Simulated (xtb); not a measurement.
## Geometry relaxation, with input and output: C2H2ClSn (part 1 of 3)

System: C2H2ClSn, multiplicity 2.
Method: GFN1-xTB (xtb 6.7.1).

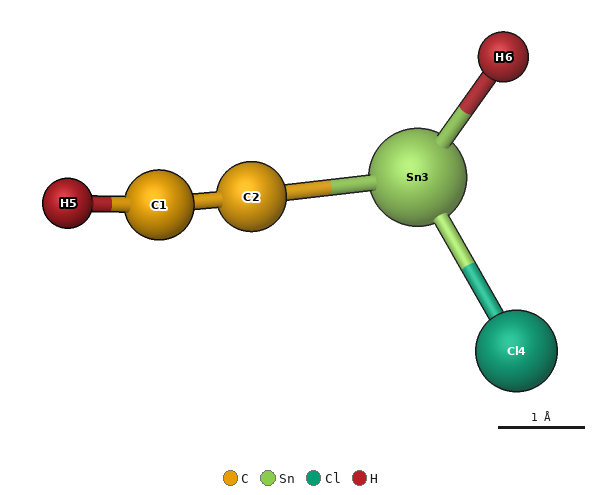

Fig. 1: The input geometry (ball-and-stick view, seen at a tilt; atoms are numbered from 1 in the order of the input). Sticks mark near contacts. Bond lengths as drawn: Cl–Sn 2.46 Å, C–C 1.17 Å, C–H 1.17 Å, C–Sn 2.14 Å and H–Sn 1.98 Å.

The input (start.xyz)
```
6
start
C      1.449290     1.215780    -0.175760
C      0.707750     0.342360     0.060430
Sn    -0.600680    -1.279680     0.558580
Cl    -1.581820    -1.843020    -1.628610
H      2.149350     2.138010    -0.310230
H     -2.184450    -0.580460     1.521130
```

File xtb.inp
```
$chrg 0
$spin 1
$end
```

Machine: 1 thread of Intel Xeon @ 2.70GHz, 189 GiB of memory available, shared host.

Command:
```bash
xtb -I xtb.inp --opt vtight --gfn 1 -- start.xyz > xtb.out
```

The program's output
```
* xtb version 6.7.1
   ID    Z sym.   atoms
    1    6 C      1, 2
    2   50 Sn     3
    3   17 Cl     4
    4    1 H      5, 6

           -------------------------------------------------
          |                Calculation Setup                |
           -------------------------------------------------

          program call               : xtb -I xtb.inp --opt vtight --gfn 1 -- start.xyz
          coordinate file            : start.xyz
          omp threads                :                     1

           -------------------------------------------------
          |                 G F N 1 - x T B                 |
           -------------------------------------------------

      * Hamiltonian:
        H0-scaling (s, p, d)           1.850000    2.250000    2.000000
        zeta-weighting                 0.000000
      * Dispersion:
        s8                             2.400000
        a1                             0.630000
        a2                             5.000000
        s9                             0.000000
      * Repulsion:
        kExp                           1.500000
        rExp                           1.000000
      * Coulomb:
        alpha                          2.000000
        third order                    atomic
        anisotropic                    false
      * Halogen bond correction:
        rad-scale                      1.300000
        damping                        0.440000

          ...................................................
          :                      SETUP                      :
          :.................................................:
          :  # basis functions                  32          :
          :  # atomic orbitals                  30          :
          :  # shells                           14          :
          :  # electrons                        21          :
          :  # halogen bonds                     0          :
          :  max. iterations                   250          :
          :  Hamiltonian                  GFN1-xTB          :
          :  restarted?                      false          :
          :  GBSA solvation                  false          :
          :  PC potential                    false          :
          :  electronic temp.          300.0000000     K    :
          :  accuracy                    1.0000000          :
          :  -> integral cutoff          0.2500000E+02      :
          :  -> integral neglect         0.1000000E-07      :
          :  -> SCF convergence          0.1000000E-05 Eh   :
          :  -> wf. convergence          0.2000000E-04 e    :
          :  Broyden damping             0.4000000          :
          :  net charge                          0          :
          :  unpaired electrons                  1          :
          ...................................................

 iter      E             dE          RMSdq      gap      omega  full diag
   1    -12.0137623 -0.120138E+02  0.712E+00    4.23       0.0  T
   2    -12.0757463 -0.619840E-01  0.482E+00    4.08       1.0  T
   3    -12.0766127 -0.866385E-03  0.184E+00    4.46       1.0  T
   4    -12.0821927 -0.558005E-02  0.913E-02    4.34       1.0  T
   5    -12.0822162 -0.234553E-04  0.311E-02    4.34       1.3  T
   6    -12.0822184 -0.225128E-05  0.116E-02    4.34       3.5  T
   7    -12.0822187 -0.305446E-06  0.304E-03    4.34      13.4  T
   8    -12.0822187 -0.650966E-08  0.150E-03    4.34      27.2  T
   9    -12.0822187 -0.156456E-08  0.115E-05    4.34    3562.3  T
  10    -12.0822187 -0.495604E-12  0.957E-07    4.34   42647.5  T

   *** convergence criteria satisfied after 10 iterations ***

         #    Occupation            Energy/Eh            Energy/eV
      -------------------------------------------------------------
         1        2.0000           -0.9485557             -25.8115
       ...           ...                  ...                  ...
         5        2.0000           -0.4875066             -13.2657
         6        2.0000           -0.4867200             -13.2443
         7        2.0000           -0.4788971             -13.0315
         8        2.0000           -0.4713701             -12.8266
         9        2.0000           -0.4623389             -12.5809
        10        2.0000           -0.4555551             -12.3963
        11        1.0000           -0.4087480             -11.1226 (HOMO)
        12                         -0.2493110              -6.7841 (LUMO)
        13                         -0.2393736              -6.5137
        14                         -0.1845203              -5.0211
        15                         -0.1749519              -4.7607
        16                         -0.1355900              -3.6896
       ...                                ...                  ...
        30                          1.4416530              39.2294
      -------------------------------------------------------------
                  HL-Gap            0.1594370 Eh            4.3385 eV
             Fermi-level           -0.3805904 Eh          -10.3564 eV

 SCC (total)                   0 d,  0 h,  0 min,  0.011 sec
 SCC setup                      ...        0 min,  0.000 sec (  1.996%)
 Dispersion                     ...        0 min,  0.000 sec (  0.408%)
 classical contributions        ...        0 min,  0.000 sec (  0.275%)
 integral evaluation            ...        0 min,  0.003 sec ( 25.046%)
 iterations                     ...        0 min,  0.003 sec ( 29.149%)
 molecular gradient             ...        0 min,  0.004 sec ( 40.615%)
 printout                       ...        0 min,  0.000 sec (  2.350%)

         :::::::::::::::::::::::::::::::::::::::::::::::::::::
         ::                     SUMMARY                     ::
         :::::::::::::::::::::::::::::::::::::::::::::::::::::
         :: total energy             -11.936644022794 Eh    ::
         :: gradient norm              0.169973429057 Eh/a0 ::
         :: HOMO-LUMO gap              4.338502343032 eV    ::
         ::.................................................::
         :: SCC energy               -12.082218746842 Eh    ::
         :: -> electrostatic           0.005176869460 Eh    ::
         :: repulsion energy           0.147669972212 Eh    ::
         :: dispersion energy         -0.002095248164 Eh    ::
         :: halogen bond corr.         0.000000000000 Eh    ::
         :: add. restraining           0.000000000000 Eh    ::
         :: total charge               0.000000000000 e     ::
         :::::::::::::::::::::::::::::::::::::::::::::::::::::

      -----------------------------------------------------------
     |                   =====================                   |
     |                        A N C O P T                        |
     |                   =====================                   |
     |               Approximate Normal Coordinate               |
     |                Rational Function Optimizer                |
      -----------------------------------------------------------
      -----------------------------------------------------------
     |                   =====================                   |
     |                        A N C O P T                        |
     |                   =====================                   |
     |               Approximate Normal Coordinate               |
     |                Rational Function Optimizer                |
      -----------------------------------------------------------

          ...................................................
          :                      SETUP                      :
          :.................................................:
          :   optimization level         verytight          :
          :   max. optcycles                   200          :
          :   ANC micro-cycles                  20          :
          :   degrees of freedom                12          :
          :.................................................:
          :   RF solver                   davidson          :
          :   write xtbopt.log                true          :
          :   linear?                        false          :
          :   energy convergence         0.1000000E-06 Eh   :
          :   grad. convergence          0.2000000E-03 Eh/α :
          :   maxmium RF displ.          1.0000000          :
          :   Hlow (freq-cutoff)         0.1000000E-01      :
          :   Hmax (freq-cutoff)         5.0000000          :
          :   S6 in model hess.         20.0000000          :
          ...................................................

generating ANC from exact Hessian ...
Using Lindh-Hessian (1995)
 Shifting diagonal of input Hessian by    1.0273063813027004E-002
 Lowest  eigenvalues of input Hessian
    0.010000    0.010133    0.000000    0.000000    0.000000    0.000000
    0.000000    0.000000    0.010752    0.010884    0.011084    0.045300
    0.058634    0.076232    0.138858    0.356134    0.503032    2.312143
 Highest eigenvalues
    0.058634    0.076232    0.138858    0.356134    0.503032    2.312143

........................................................................
.............................. CYCLE    1 ..............................
........................................................................

 iter      E             dE          RMSdq      gap      omega  full diag
   1    -12.0822187 -0.120822E+02  0.739E-07    4.34       0.0  T
   2    -12.0822187 -0.177636E-13  0.335E-07    4.34  100000.0  T
   3    -12.0822187  0.230926E-13  0.159E-07    4.34  100000.0  T
     SCC iter.                  ...        0 min,  0.001 sec
     gradient                   ...        0 min,  0.005 sec
 * total energy  :   -11.9366440 Eh     change        0.0000000E+00 Eh
   gradient norm :     0.1699636 Eh/α   predicted     0.0000000E+00 (   0.00%)
   displ. norm   :     0.4977054 α      lambda       -0.3567365E-01
   maximum displ.:     0.4346358 α      in ANC's #6, #9, #4, ...

........................................................................
.............................. CYCLE    2 ..............................
........................................................................

 iter      E             dE          RMSdq      gap      omega  full diag
   1    -12.0710205 -0.120710E+02  0.859E-01    3.99       0.0  T
   2    -12.0729401 -0.191958E-02  0.315E-01    4.15       1.0  T
   3    -12.0730040 -0.639692E-04  0.106E-01    4.16       1.0  T
   4    -12.0730309 -0.268273E-04  0.496E-02    4.16       1.0  T
   5    -12.0730325 -0.159251E-05  0.154E-02    4.16       2.6  T
   6    -12.0730326 -0.132565E-06  0.215E-03    4.16      19.0  T
   7    -12.0730326 -0.786675E-08  0.316E-04    4.16     129.1  T
   8    -12.0730326 -0.153600E-09  0.567E-05    4.16     720.2  T
   9    -12.0730326 -0.159162E-11  0.240E-05    4.16    1703.1  T
     SCC iter.                  ...        0 min,  0.002 sec
     gradient                   ...        0 min,  0.004 sec
 * total energy  :   -11.9473573 Eh     change       -0.1071323E-01 Eh
   gradient norm :     0.0507201 Eh/α   predicted    -0.2225519E-01 ( 107.74%)
   displ. norm   :     0.4331874 α      lambda       -0.1526910E-01
   maximum displ.:     0.3439867 α      in ANC's #4, #6, #7, ...

........................................................................
.............................. CYCLE    3 ..............................
........................................................................

 iter      E             dE          RMSdq      gap      omega  full diag
   1    -12.0735749 -0.120736E+02  0.523E-01    4.60       0.0  T
   2    -12.0743722 -0.797329E-03  0.167E-01    4.51       1.0  T
   3    -12.0744193 -0.471094E-04  0.757E-02    4.53       1.0  T
   4    -12.0744322 -0.128406E-04  0.271E-02    4.52       1.5  T
   5    -12.0744326 -0.444909E-06  0.117E-02    4.52       3.5  T
   6    -12.0744328 -0.171098E-06  0.504E-04    4.52      81.0  T
   7    -12.0744328 -0.494339E-09  0.136E-04    4.52     300.8  T
   8    -12.0744328 -0.161045E-10  0.294E-05    4.52    1389.1  T
     SCC iter.                  ...        0 min,  0.002 sec
     gradient                   ...        0 min,  0.005 sec
 * total energy  :   -11.9512730 Eh     change       -0.3915741E-02 Eh
   gradient norm :     0.0566928 Eh/α   predicted    -0.9067183E-02 ( 131.56%)
   displ. norm   :     0.1836434 α      lambda       -0.4929662E-02
   maximum displ.:     0.1197787 α      in ANC's #7, #9, #4, ...

........................................................................
.............................. CYCLE    4 ..............................
........................................................................
```

Time and hardware: the xtb run behind this (6 atoms in its input) needed 0.21 s of wall time on one thread of Intel Xeon at 2.7 GHz. The machine was shared with other jobs, which can slow a run.
